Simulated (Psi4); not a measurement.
# triplet C4H2N2 at 4 levels

Aim: a comparison of 4 runs (UHF/STO-3G, UHF/3-21G, UHSE06/6-31G*, UTPSSh/6-31G*) of triplet C4H2N2. 

The calculation is run with Psi4 1.11.

### Step 1. Starting point

C4H2N2 has 8 atoms, charge 0, and is taken as a triplet. As SMILES of the parent species, `N#C/C=C/C#N`. The shape is that of a PBE0-D4/def2-TZVP optimisation. That shape belongs to the parent species and isn't relaxed for this state.

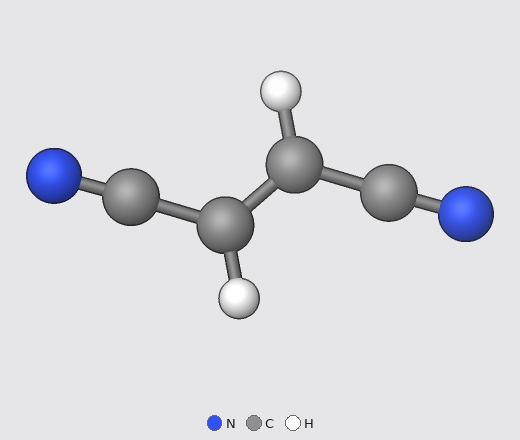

Viewed from a chosen angle; nitrogen blue, carbon grey, hydrogen white.

### Step 2. The energy at UHF/STO-3G (run 1)

Contents of job.json:

```json
{
 "schema_name": "qcschema_input",
 "schema_version": 1,
 "molecule": {
  "schema_name": "qcschema_molecule",
  "schema_version": 2,
  "symbols": ["N", "C", "C", "C", "C", "N", "H", "H"],
  "geometry": [2.35142401, -4.65738121, 2.13272601, 1.80257196, -2.71020741, 1.32981917, 1.17831983, -0.29664921, 0.34595216, -1.17839542, 0.29659252, -0.34598996, -1.80260975, 2.71020741, -1.32978138, -2.35123504, 4.65741901, -2.13272601, 2.70693819, 1.05803876, 0.17763426, -2.70703267, -1.05803876, -0.17761536],
  "molecular_charge": 0,
  "molecular_multiplicity": 3,
  "fix_symmetry": "c1"
 },
 "driver": "energy",
 "model": {
  "method": "scf",
  "basis": "STO-3G"
 },
 "keywords": {
  "reference": "uhf",
  "puream": true,
  "e_convergence": 1e-09,
  "d_convergence": 1e-08,
  "scf_type": "pk",
  "maxiter": 100,
  "scf_properties": ["QUADRUPOLE", "WIBERG_LOWDIN_INDICES", "LOWDIN_CHARGES"]
 }
}
```

On the command line:

```sh
psi4 --qcschema job.json -n 1 --memory 2200MB
```

stdout:

```text
[...]
  Running in c1 symmetry.
[...]
  Nuclear repulsion =  163.069810022346928
[...]
  Multiplicity = 3
[...]
  Nalpha       = 21
  Nbeta        = 19
[...]
    Number of basis functions: 32
[...]
   @UHF iter   1:  -257.77658844782030   -3.09468e+00   1.96963e-02 DIIS/ADIIS
[...]
   @UHF iter  18:  -258.08829351808231   -3.09797e-11   8.51064e-09 DIIS
[...]
   @S^2 Observed:                2.486729111E+00
[...]
    Orbital Energies [Eh]
    ---------------------
    Alpha Occupied:
       1A    -15.394454     2A    -15.394453     3A    -11.126628
       4A    -11.126433     5A    -11.077557     6A    -11.077550
       7A     -1.226509     8A     -1.222115     9A     -1.131922
      10A     -0.913301    11A     -0.726459    12A     -0.677983
      13A     -0.606668    14A     -0.585024    15A     -0.524784
      16A     -0.514480    17A     -0.508877    18A     -0.466573
      19A     -0.463249    20A     -0.458126    21A     -0.271222
    Alpha Virtual:
      22A      0.323980    23A      0.343267    24A      0.370681
      25A      0.410108    26A      0.551281    27A      0.588202
[...]
  @UHF Final Energy:  -258.08829351808231
   => Energetics <=
    Nuclear Repulsion Energy =            163.0698100223469282
    One-Electron Energy =                -672.7385307311587894
    Two-Electron Energy =                 251.5804271907295799
    Total Energy =                       -258.0882935180823097
  UHF NO Occupations:
  HONO-2 :   19  A 1.9248010
  HONO-1 :   20  A 1.0000000
[...]
 Multipole Moments:
 ------------------------------------------------------------------------------------
     Multipole            Electronic (a.u.)      Nuclear  (a.u.)        Total (a.u.)
 ------------------------------------------------------------------------------------
 L = 1.  Multiply by 2.5417464519 to convert [e a0] to [Debye]
 Dipole X            :         -0.0000015           -0.0000623           -0.0000638
 Dipole Y            :         -0.0000214            0.0000019           -0.0000196
 Dipole Z            :          0.0000074            0.0000091            0.0000165
 Magnitude           :                                                    0.0000687
 L = 2.  Multiply by 1.3450342976 to convert [e a0^2] to [Debye ang]
 Quadrupole XX       :       -171.1855160          147.7123737          -23.4731424
 Quadrupole XY       :        215.9929636         -210.4060090            5.5869546
[...]
```

The result, in JSON:

```text
{
 "driver": "energy",
 "model": {
  "method": "scf",
  "basis": "STO-3G"
 },
 "success": true,
 "return_result": -258.0882935180823,
 "properties": {
  "calcinfo_nbasis": 32,
  "calcinfo_nmo": 32,
  "calcinfo_nalpha": 21,
  "calcinfo_nbeta": 19,
  "calcinfo_natom": 8,
  "nuclear_repulsion_energy": 163.06981002234693,
  "return_energy": -258.0882935180823,
  "scf_one_electron_energy": -672.7385307311588,
  "scf_two_electron_energy": 251.58042719072958,
  "scf_dipole_moment": [-6.378256895045453e-05, -1.959376910476429e-05, 1.648980782864573e-05],
  "scf_total_energy": -258.0882935180823,
  "scf_iterations": 18
 }
}
```

It took 2.6 s on 1 thread of Intel Xeon Platinum 8259CL at 2.50GHz (Skylake/Cascade Lake), shared host; peak memory 0.18 GiB.

### Step 3. Energy and gradient at UHF/3-21G (run 2)

Contents of input.inp:

```
memory 2.2 GB

molecule mol {
  0 3
  N      1.244320    -2.464580     1.128590
  C      0.953880    -1.434180     0.703710
  C      0.623540    -0.156980     0.183070
  C     -0.623580     0.156950    -0.183090
  C     -0.953900     1.434180    -0.703690
  N     -1.244220     2.464600    -1.128590
  H      1.432450     0.559890     0.094000
  H     -1.432500    -0.559890    -0.093990
  units angstrom
  symmetry c1
  no_reorient
  no_com
}

set basis 3-21G
set reference uhf
set puream true
set e_convergence 1e-09
set d_convergence 1e-08
set scf_type pk
set maxiter 100

e_tot, wfn = gradient("scf", return_wfn=True)
oeprop(wfn, "LOWDIN_CHARGES", "WIBERG_LOWDIN_INDICES", "DIPOLE", title="SCF")
print_variables()
```

On the command line:

```sh
psi4 -n 1 input.inp input.out
```

input.out, shortened:

```text
[...]
  Running in c1 symmetry.
[...]
  Nuclear repulsion =  163.069810007038711
[...]
  Multiplicity = 3
[...]
  Nalpha       = 21
  Nbeta        = 19
[...]
    Number of basis functions: 58
[...]
   @UHF iter   1:  -259.78225003470720   -1.17940e+00   7.74720e-03 ADIIS/DIIS
[...]
   @UHF iter  19:  -259.94555696488686   -1.47793e-12   4.04424e-09 DIIS
[...]
   @S^2 Observed:                2.352196972E+00
[...]
  @UHF Final Energy:  -259.94555696488686
   => Energetics <=
    Nuclear Repulsion Energy =            163.0698100070387113
    One-Electron Energy =                -672.8091973489132442
    Two-Electron Energy =                 249.7938303769876711
    Total Energy =                       -259.9455569648868618
  UHF NO Occupations:
  HONO-2 :   19  A 1.9401872
  HONO-1 :   20  A 1.0000000
[...]
  -Total Gradient:
     Atom            X                  Y                   Z
    ------   -----------------  -----------------  -----------------
       1       -0.008452396563     0.034113434591    -0.013831080003
       2        0.014588221418    -0.069280373392     0.027563671155
       3       -0.178047735496     0.070748032834    -0.061477041952
       4        0.178046480559    -0.070756606126     0.061474219632
       5       -0.014593613928     0.069291652169    -0.027561886952
       6        0.008455002602    -0.034121239428     0.013831991980
       7        0.005677325129     0.007371161421    -0.001455108113
       8       -0.005673283722    -0.007366062071     0.001455234252
[...]
 Multipole Moments:
 ------------------------------------------------------------------------------------
     Multipole            Electronic (a.u.)      Nuclear  (a.u.)        Total (a.u.)
 ------------------------------------------------------------------------------------
 L = 1.  Multiply by 2.5417464519 to convert [e a0] to [Debye]
 Dipole X            :         -0.0006162            0.0005480           -0.0000682
 Dipole Y            :          0.0000584           -0.0000756           -0.0000172
 Dipole Z            :         -0.0000018            0.0000189            0.0000171
 Magnitude           :                                                    0.0000724
[...]
```

It took 3.6 s on 1 thread of Intel Xeon Platinum 8259CL at 2.50GHz (Skylake/Cascade Lake), shared host; peak memory 0.2 GiB.

Run 3 isn't shown in full; the table further down has it.

### Step 4. Energy and forces at UTPSSh/6-31G(d) (spherical functions) (run 4)

Contents of input.json:

```json
{
  "schema_name": "qcschema_input",
  "schema_version": 1,
  "molecule": {
    "schema_name": "qcschema_molecule",
    "schema_version": 2,
    "symbols": ["N", "C", "C", "C", "C", "N", "H", "H"],
    "geometry": [2.35142401, -4.65738121, 2.13272601, 1.80257196, -2.71020741, 1.32981917, 1.17831983, -0.29664921, 0.34595216, -1.17839542, 0.29659252, -0.34598996, -1.80260975, 2.71020741, -1.32978138, -2.35123504, 4.65741901, -2.13272601, 2.70693819, 1.05803876, 0.17763426, -2.70703267, -1.05803876, -0.17761536],
    "molecular_charge": 0,
    "molecular_multiplicity": 3,
    "fix_symmetry": "c1",
    "fix_com": true,
    "fix_orientation": true
  },
  "driver": "gradient",
  "model": {
    "method": "tpssh",
    "basis": "6-31G*"
  },
  "keywords": {
    "reference": "uks",
    "puream": true,
    "e_convergence": 1e-09,
    "d_convergence": 1e-08,
    "scf_type": "pk",
    "dft_radial_points": 99,
    "dft_spherical_points": 590,
    "maxiter": 100,
    "scf_properties": ["MAYER_INDICES", "LOWDIN_CHARGES", "WIBERG_LOWDIN_INDICES"]
  }
}
```

On the command line:

```sh
psi4 --qcschema input.json -n 1 --memory 2200MB
```

stdout, shortened:

```text
[...]
  Running in c1 symmetry.
[...]
  Nuclear repulsion =  163.069810022346928
[...]
  Multiplicity = 3
[...]
  Nalpha       = 21
  Nbeta        = 19
[...]
    Number of basis functions: 88
[...]
   @UKS iter   1:  -262.71314138736312   -4.25978e-01   7.77044e-03 ADIIS/DIIS
[...]
   @UKS iter  16:  -262.96200158214117   -2.44427e-12   5.40507e-09 DIIS
[...]
   @S^2 Observed:                2.025064683E+00
[...]
  @UKS Final Energy:  -262.96200158214117
   => Energetics <=
    Nuclear Repulsion Energy =            163.0698100223469282
    One-Electron Energy =                -675.9956702364122521
    Two-Electron Energy =                 282.7115304438058274
    DFT Exchange-Correlation Energy =     -32.7476718118816805
    Empirical Dispersion Energy =           0.0000000000000000
    VV10 Nonlocal Energy =                  0.0000000000000000
    Total Energy =                       -262.9620015821411698
[...]
 Multipole Moments:
 ------------------------------------------------------------------------------------
     Multipole            Electronic (a.u.)      Nuclear  (a.u.)        Total (a.u.)
 ------------------------------------------------------------------------------------
 L = 1.  Multiply by 2.5417464519 to convert [e a0] to [Debye]
 Dipole X            :         -0.0006190            0.0005480           -0.0000709
 Dipole Y            :          0.0000593           -0.0000755           -0.0000162
 Dipole Z            :          0.0000019            0.0000188            0.0000208
 Magnitude           :                                                    0.0000757
[...]
  -Total Gradient:
     Atom            X                  Y                   Z
    ------   -----------------  -----------------  -----------------
       1       -0.019696340266     0.074432003466    -0.030430688661
       2        0.023751908274    -0.102620670432     0.041261505548
       3       -0.145382152276     0.064502549365    -0.052586828029
       4        0.145380339207    -0.064510940423     0.052585757212
       5       -0.023751284938     0.102633850722    -0.041264006649
       6        0.019693321477    -0.074441871913     0.030434193837
       7       -0.001721833132     0.000959637141    -0.000691951281
       8        0.001726036026    -0.000954576076     0.000692021140
[...]
```

The result, in JSON:

```text
{
 "driver": "gradient",
 "model": {
  "method": "tpssh",
  "basis": "6-31G*"
 },
 "success": true,
 "return_result": [-0.019696340266395662, 0.07443200346559264, -0.0304306886612416, 0.023751908273645636, -0.1026206704317355, 0.04126150554838906, -0.14538215227589507, 0.064502549364949, -0.05258682802934787, 0.14538033920698815, -0.06451094042280134, 0.05258575721247806, -0.023751284938467315, 0.10263385072168024, -0.04126400664863261, 0.019693321477431913, -0.07444187191310381, 0.03043419383697865, -0.0017218331321045555, 0.0009596371411061122, -0.0006919512807930274, 0.0017260360261170116, -0.0009545760762694755, 0.0006920211395901564],
 "properties": {
  "calcinfo_nbasis": 88,
  "calcinfo_nmo": 88,
  "calcinfo_nalpha": 21,
  "calcinfo_nbeta": 19,
  "calcinfo_natom": 8,
  "nuclear_repulsion_energy": 163.06981002234693,
  "return_energy": -262.96200158214117,
  "return_gradient": [-0.019696340266395662, 0.07443200346559264, -0.0304306886612416, 0.023751908273645636, -0.1026206704317355, 0.04126150554838906, -0.14538215227589507, 0.064502549364949, -0.05258682802934787, 0.14538033920698815, -0.06451094042280134, 0.05258575721247806, -0.023751284938467315, 0.10263385072168024, -0.04126400664863261, 0.019693321477431913, -0.07444187191310381, 0.03043419383697865, -0.0017218331321045555, 0.0009596371411061122, -0.0006919512807930274, 0.0017260360261170116, -0.0009545760762694755, 0.0006920211395901564],
  "scf_one_electron_energy": -675.9956702364123,
  "scf_two_electron_energy": 282.7115304438058,
  "scf_xc_energy": -32.74767181188168,
  "scf_dipole_moment": [-7.094897164594549e-05, -1.621149938824118e-05, 2.075921625316335e-05],
  "scf_total_energy": -262.96200158214117,
  "scf_total_gradient": [-0.019696340266395662, 0.07443200346559264, -0.0304306886612416, 0.023751908273645636, -0.1026206704317355, 0.04126150554838906, -0.14538215227589507, 0.064502549364949, -0.05258682802934787, 0.14538033920698815, -0.06451094042280134, 0.05258575721247806, -0.023751284938467315, 0.10263385072168024, -0.04126400664863261, 0.019693321477431913, -0.07444187191310381, 0.03043419383697865, -0.0017218331321045555, 0.0009596371411061122, -0.0006919512807930274, 0.0017260360261170116, -0.0009545760762694755, 0.0006920211395901564],
  "scf_iterations": 16
 }
}
```

It took 2.2 min on 1 thread of Intel Xeon Platinum 8259CL at 2.50GHz (Skylake/Cascade Lake), shared host; peak memory 1.5 GiB.

### Step 5. The series

```tsv
run	level	task	integration grid	energy (Eh)	dipole moment (D)	HOMO energy (eV)	⟨S²⟩	wall time
1	UHF/STO-3G	energy	–	-258.088294	0.00	-7.38	2.487	2.6 s
2	UHF/3-21G	gradient	–	-259.945557	0.00	-8.83	2.352	3.6 s
3	UHSE06/6-31G* (spherical functions)	gradient	99 radial × 590 angular	-262.658903	0.00	-5.22	2.033	1.8 min
4	UTPSSh/6-31G* (spherical functions)	gradient	99 radial × 590 angular	-262.962002	0.00	-4.94	2.025	2.2 min
```

### Step 6. Summary of results

```
                                 quantity          value
                      run 4: total energy  -262.96200 Eh
                     run 4: dipole moment         0.00 D
run 4: HOMO energy (highest over α and β)       -4.94 eV
                              run 4: ⟨S²⟩          2.025
          run 4: largest force on an atom     8.614 eV/Å
```

In words: Totals of different functionals can't be ranked against each other. In run 1 the basis is minimal, so the values are rough. Spin contamination of the reference: run 1 ⟨S²⟩ = 2.49, run 2 ⟨S²⟩ = 2.35. All runs together took 4.1 min, the longest 2.2 min.
